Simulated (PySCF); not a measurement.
## Excited-state calculation, with input and output: C$_{4}$H$_{3}$BBrP

- system: C$_{4}$H$_{3}$BBrP, SMILES C#CC#CB(P)Br
- method: TDDFT BP86/def2-SVPD, vertical, gas phase, core orbitals frozen in the response (PySCF 2.14.0)

The geometry comes from this level: GFN2-xTB. It belongs to a series of runs on one base structure; here: BP86/def2-SVPD; 3 states; damp 0.3; aux def2-qzvpp-jkfit.

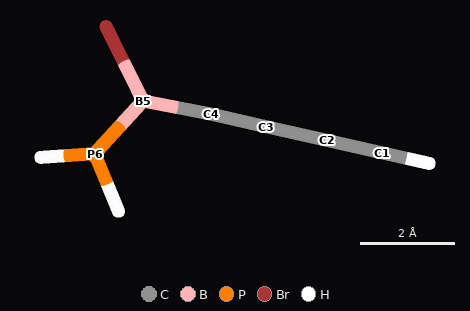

**Figure 1.** The structure (stick view, seen at a tilt; atoms are numbered from 1 in the order of the input).

Results in brief:

```json
{"quantity": "outcome", "value": "converged"}
{"quantity": "total energy", "value": "−3094.270464 hartree"}
{"quantity": "HOMO", "value": "−6.46 eV"}
{"quantity": "LUMO", "value": "−3.64 eV"}
{"quantity": "dipole moment", "value": "1.87 D"}
{"quantity": "mean polarisability", "value": "133.21 a.u."}
{"quantity": "lowest singlet excitation", "value": "3.04 eV"}
{"quantity": "hardware", "value": "1 CPU thread, shared host"}
{"quantity": "wall time", "value": "27 s"}
{"quantity": "peak memory", "value": "0.62 GiB"}
```

Settings chosen away from the usual ones: BP86/def2-SVPD; 3 states; damp 0.3; aux def2-qzvpp-jkfit. Spin–orbit coupling is left out, which matters for the heavy atoms.

Input:
```
{"job": {"kind": "uv", "xc": "BP86", "basis": "def2-SVPD", "nstates": 3, "ntriplets": 2, "tda": false, "scf": {"damp": 0.3, "aux": "def2-qzvpp-jkfit"}}, "charge": 0, "multiplicity": 1}
C      3.696273     0.084767    -0.340655
C      2.498060     0.195100    -0.251228
C      1.154393     0.315440    -0.150144
C     -0.055878     0.427052    -0.053780
B     -1.537664     0.515322     0.046133
P     -2.583803    -1.049267     0.303381
Br    -2.389583     2.202581     0.111257
H      4.737938    -0.011236    -0.415161
H     -1.905715    -1.909843    -0.539545
H     -3.605138    -0.765263    -0.585628
```

The first line tells a small driver script what to run in PySCF; the rest is the geometry in Å.

Command:
```bash
OMP_NUM_THREADS=1 python <driver script> task.json out
```

Output:
```
damping 0.30 in the first 6 cycles
final grid: 97160 points
cycle   1  E = -3094.2194931706  dE = -2.244e-01  |g| = 4.446e-01  |ddm| = 3.169e+01
cycle   2  E = -3094.2354733270  dE = -1.598e-02  |g| = 3.381e-01  |ddm| = 5.094e+00
cycle   3  E = -3094.1195827195  dE =  1.159e-01  |g| = 6.964e-01  |ddm| = 2.155e+00
cycle   4  E = -3093.4694191464  dE =  6.502e-01  |g| = 1.502e+00  |ddm| = 4.066e+00
cycle   5  E = -3090.2016505713  dE =  3.268e+00  |g| = 3.244e+00  |ddm| = 8.101e+00
cycle   6  E = -3015.7083119268  dE =  7.449e+01  |g| = 1.113e+01  |ddm| = 2.744e+02
cycle   7  E = -2988.3407926285  dE =  2.737e+01  |g| = 1.011e+01  |ddm| = 5.365e+02
cycle   8  E = -3065.6073140758  dE = -7.727e+01  |g| = 8.199e+00  |ddm| = 3.878e+02
cycle   9  E = -3071.1105374301  dE = -5.503e+00  |g| = 5.600e+00  |ddm| = 1.474e+02
cycle  10  E = -3066.8326811411  dE =  4.278e+00  |g| = 7.657e+00  |ddm| = 5.158e+01
cycle  11  E = -3088.4296514365  dE = -2.160e+01  |g| = 3.750e+00  |ddm| = 6.388e+01
cycle  12  E = -3092.3429213079  dE = -3.913e+00  |g| = 2.018e+00  |ddm| = 9.075e+00
cycle  13  E = -3089.0603154349  dE =  3.283e+00  |g| = 3.129e+00  |ddm| = 1.037e+01
cycle  14  E = -3094.2148095531  dE = -5.154e+00  |g| = 3.803e-01  |ddm| = 8.709e+00
cycle  15  E = -3094.1857076270  dE =  2.910e-02  |g| = 5.346e-01  |ddm| = 2.163e+00
cycle  16  E = -3094.2625912540  dE = -7.688e-02  |g| = 1.450e-01  |ddm| = 1.093e+00
cycle  17  E = -3094.2651164044  dE = -2.525e-03  |g| = 1.313e-01  |ddm| = 4.586e-01
cycle  18  E = -3094.2689031658  dE = -3.787e-03  |g| = 6.945e-02  |ddm| = 3.544e-01
cycle  19  E = -3094.2703608746  dE = -1.458e-03  |g| = 1.950e-02  |ddm| = 2.133e-01
cycle  20  E = -3094.2704357219  dE = -7.485e-05  |g| = 9.155e-03  |ddm| = 4.733e-02
cycle  21  E = -3094.2704620898  dE = -2.637e-05  |g| = 2.322e-03  |ddm| = 2.192e-02
cycle  22  E = -3094.2704635792  dE = -1.489e-06  |g| = 6.593e-04  |ddm| = 6.438e-03
cycle  23  E = -3094.2704637405  dE = -1.612e-07  |g| = 1.819e-04  |ddm| = 2.190e-03
cycle  24  E = -3094.2704637592  dE = -1.874e-08  |g| = 3.726e-05  |ddm| = 8.878e-04
cycle  25  E = -3094.2704637596  dE = -4.538e-10  |g| = 6.301e-06  |ddm| = 1.883e-04
converged SCF energy = -3094.2704637596

Static polarisability (au): isotropic 133.213, principal 71.716 110.524 217.399

Singlet excitations
state   eV       nm        f      main configurations
  1   3.0390    408.0   0.01786   H->L 0.81, H-1->L 0.17
  2   3.3473    370.4   0.02319   H-1->L 0.77, H->L 0.12
  3   3.8258    324.1   0.07561   H-2->L 0.53, H-3->L 0.20, H->L+1 0.17

Triplet excitations (Tamm-Dancoff, eV): 2.5993 2.9789
```

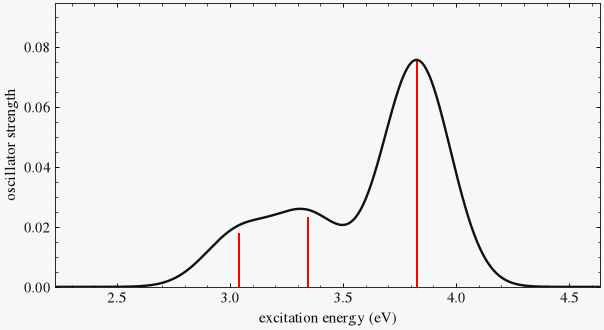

**Figure 2.** Computed excitations as sticks (degenerate states added up, dark ones marked on the axis), with a Gaussian envelope of 0.35 eV full width at half maximum, scaled to the tallest. Of the 3 states the lowest lies at 3.04 eV (f = 0.018); the strongest line is at 3.83 eV, or 324 nm (f = 0.076).

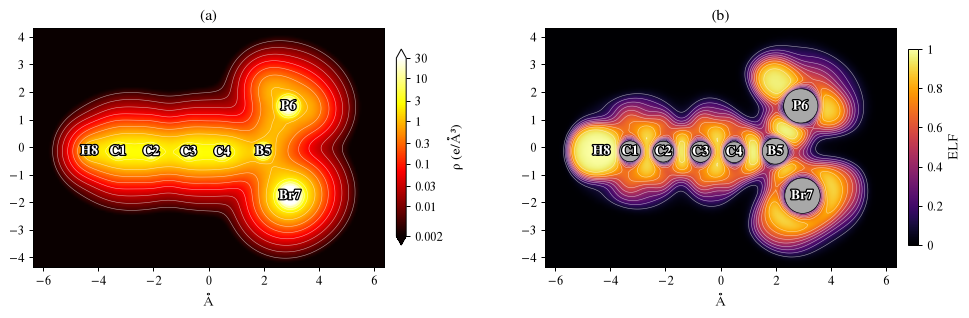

**Figure 3.** (a) total electron density; (b) electron localisation function on the plane of atoms C4, B5 and Br7. Grey discs, where drawn, cover atomic cores. The section cuts through C, B, P, Br and H sites. C–C (1.21 Å): ρ is about 2.7 e/Å³ halfway; the ELF peaks at about 0.90 between the atoms; a multiple bond by its length, whose ELF region spreads away from the axis. C–B (1.49 Å): ρ at the midpoint is about 1.5 e/Å³; the ELF peaks at about 0.95 between the atoms, as expected for localised, shared-pair bonding. C–H (1.05 Å): ρ is about 2.1 e/Å³ halfway; the ELF climbs to about 1 towards the hydrogen, as it does in any bond to H; a covalent bond by its length.

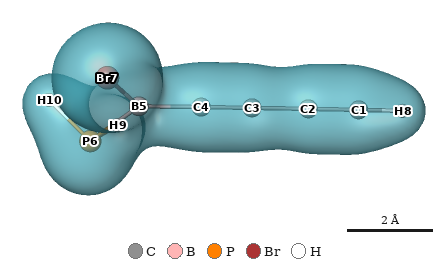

**Figure 4.** Isosurface of the total electron density at 0.2 e/Å³ (cyan), seen from the side. At this value the surface is in one piece. On the grid the lowest density along these lines, outside the cores, is 2.7 e/Å³ (C–C, 1.21 Å), 1.3 e/Å³ (C–B, 1.49 Å), 0.9 e/Å³ (B–Br, 1.89 Å) and 0.98 e/Å³ (B–P, 1.90 Å).

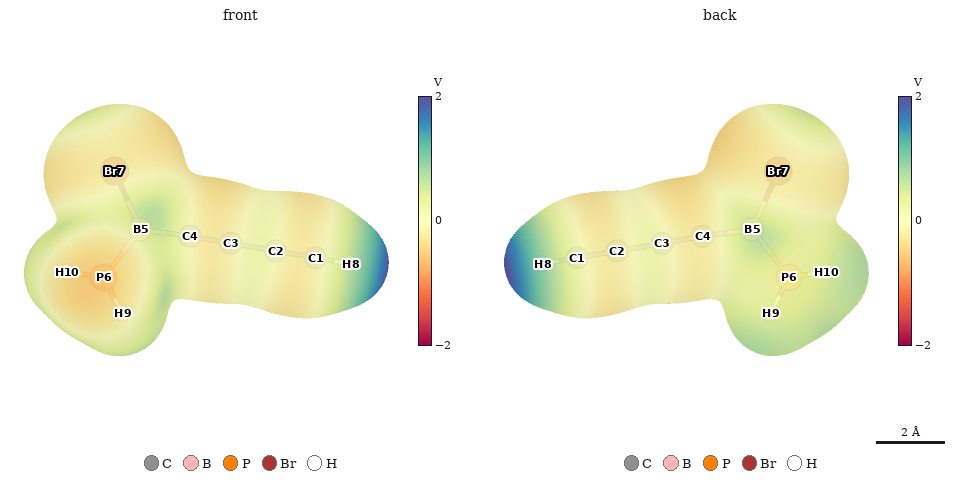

**Figure 5.** The molecular electrostatic potential painted on the density surface at 0.002 e/bohr³, seen face on and from behind; red is negative and blue positive. Its dipole moment is 1.87 D.

Hardware: one thread of AMD EPYC 9R45. The machine was shared with other jobs.
